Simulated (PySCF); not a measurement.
# NMR shielding calculation of C6H4

C6H4, SMILES C#CC(=C)C#C, computed with GIAO PBE0/pcSseg-1 NMR shielding, non-relativistic, gas phase (PySCF 2.14.0).

The geometry comes from this level: GFN2-xTB. Figures and captions count atoms from 1; the log counts them from 0 in places.

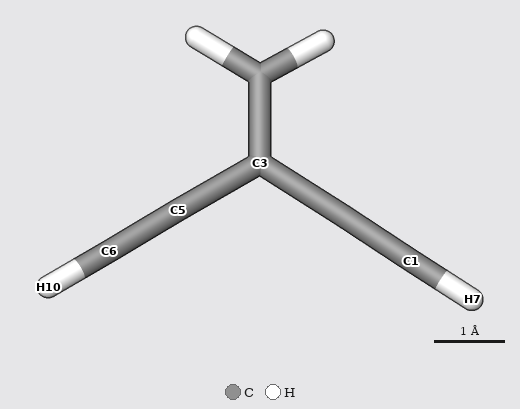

Fig. 1: The input geometry (stick view, seen at a tilt; atoms are numbered from 1 in the order of the input).

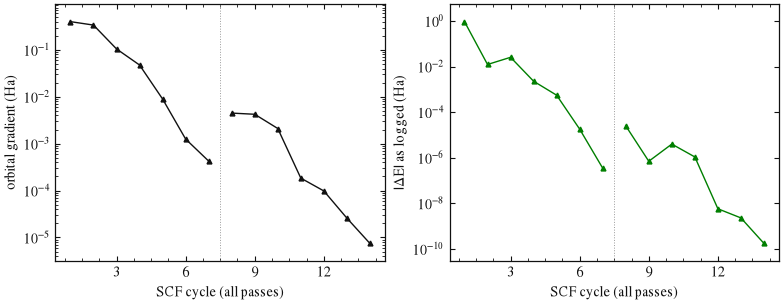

Fig. 2: Convergence of the self-consistent field: orbital gradient and size of the energy change against the SCF cycle. The dotted line marks the change from a coarse to the final integration grid. The first 7 cycles use a coarse grid, the final grid takes over at cycle 8, and the field converges after 14 cycles in all.

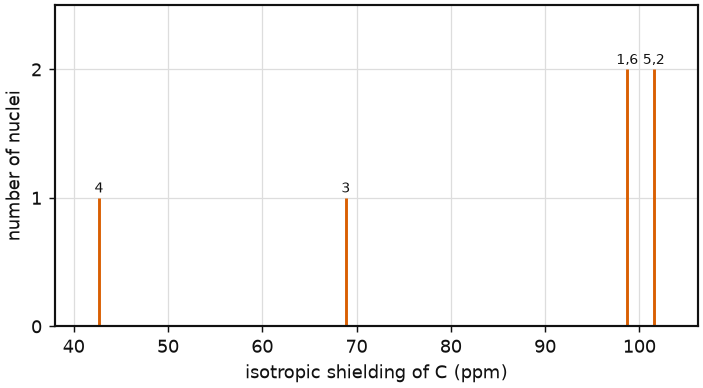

Fig. 3: Isotropic shieldings of the carbon nuclei in this fixed geometry, labelled by atom number; shielding grows to the right, so chemical shift grows to the left. The least shielded is C4 (42.7 ppm), the most shielded C2 (101.5 ppm).

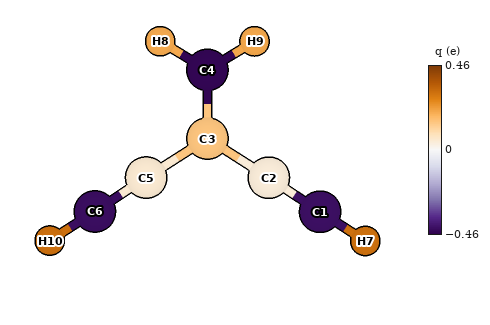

Fig. 4: ESP-fitted charges, as the colour of each atom (ball-and-stick view, seen on its broad side; atoms are numbered from 1 in the order of the input). By element: C −0.44 to +0.15 and H +0.21 to +0.31 e.

The input and output of the run follow.

**Input**
```
{"job": {"xc": "PBE0", "basis": "pcSseg-1", "kind": "nmr", "pop": true}, "charge": 0, "multiplicity": 1}
C     -2.395516    -0.371325    -0.524380
C     -1.259560    -0.050091    -0.309190
C      0.092504     0.305760    -0.059397
C      0.473628     1.567962     0.162874
C      1.010513    -0.777941    -0.063494
C      1.770375    -1.706674    -0.069430
H     -3.392321    -0.639844    -0.711119
H      1.505138     1.813721     0.348325
H     -0.239988     2.373908     0.162573
H      2.444111    -2.510822    -0.072530
```

The first line tells a small driver script what to run in PySCF; the rest is the geometry in Å.

Launch command:
```bash
OMP_NUM_THREADS=1 python <driver script> task.json out
```

**The program's output**
```
coarse grid: 9000 points
cycle   1  E = -230.4785361955  dE =  9.368e-01  |g| = 4.008e-01  |ddm| = 3.310e+00
cycle   2  E = -230.4909048828  dE = -1.237e-02  |g| = 3.386e-01  |ddm| = 1.102e+00
cycle   3  E = -230.5164757307  dE = -2.557e-02  |g| = 1.050e-01  |ddm| = 4.725e-01
cycle   4  E = -230.5187556751  dE = -2.280e-03  |g| = 4.766e-02  |ddm| = 1.112e-01
cycle   5  E = -230.5193115969  dE = -5.559e-04  |g| = 8.977e-03  |ddm| = 3.479e-02
cycle   6  E = -230.5193296251  dE = -1.803e-05  |g| = 1.257e-03  |ddm| = 1.099e-02
cycle   7  E = -230.5193299748  dE = -3.497e-07  |g| = 4.262e-04  |ddm| = 1.619e-03
final grid: 88736 points
cycle   8  E = -230.5590596797  dE = -2.515e-05  |g| = 4.497e-03  |ddm| = 6.479e-02
cycle   9  E = -230.5590603825  dE = -7.028e-07  |g| = 4.243e-03  |ddm| = 1.109e-02
cycle  10  E = -230.5590643710  dE = -3.988e-06  |g| = 2.110e-03  |ddm| = 5.550e-03
cycle  11  E = -230.5590654576  dE = -1.087e-06  |g| = 1.846e-04  |ddm| = 1.570e-03
cycle  12  E = -230.5590654634  dE = -5.795e-09  |g| = 9.836e-05  |ddm| = 2.167e-04
cycle  13  E = -230.5590654657  dE = -2.299e-09  |g| = 2.590e-05  |ddm| = 1.010e-04
cycle  14  E = -230.5590654659  dE = -1.750e-10  |g| = 7.475e-06  |ddm| = 3.663e-05
converged SCF energy = -230.5590654659

GIAO shielding tensors (ppm)
atom      isotropic    diamagn.    paramagn.     s11        s22        s33       span
  0 C       98.706     258.616    -159.910     41.352     46.315    208.450    167.098
  1 C      101.539     250.665    -149.126      1.049      3.626    299.941    298.891
  2 C       68.861     255.681    -186.819    -38.702     86.982    158.304    197.006
  3 C       42.682     248.776    -206.093    -89.371     59.314    158.104    247.475
  4 C      101.518     250.731    -149.213      1.001      3.610    299.944    298.943
  5 C       98.728     258.629    -159.901     41.383     46.327    208.476    167.093
  6 H       29.039      33.696      -4.657     25.061     25.273     36.783     11.721
  7 H       25.370      28.596      -3.226     21.064     25.068     29.978      8.913
  8 H       25.371      28.575      -3.205     21.066     25.071     29.976      8.910
  9 H       29.040      33.704      -4.664     25.062     25.273     36.785     11.723
```

**Summary**

- outcome: converged
- total energy: −230.559065 hartree
- HOMO: −7.13 eV
- LUMO: −1.55 eV
- dipole moment: 0.40 D
- isotropic shielding, C: 42.7 to 101.5 ppm
- isotropic shielding, H: 25.4 to 29.0 ppm
- hardware: 1 CPU thread, shared host
- wall time: 8 s
- peak memory: 0.56 GiB

Hardware used: one thread of Arm Neoverse V1. The machine was shared with other jobs.
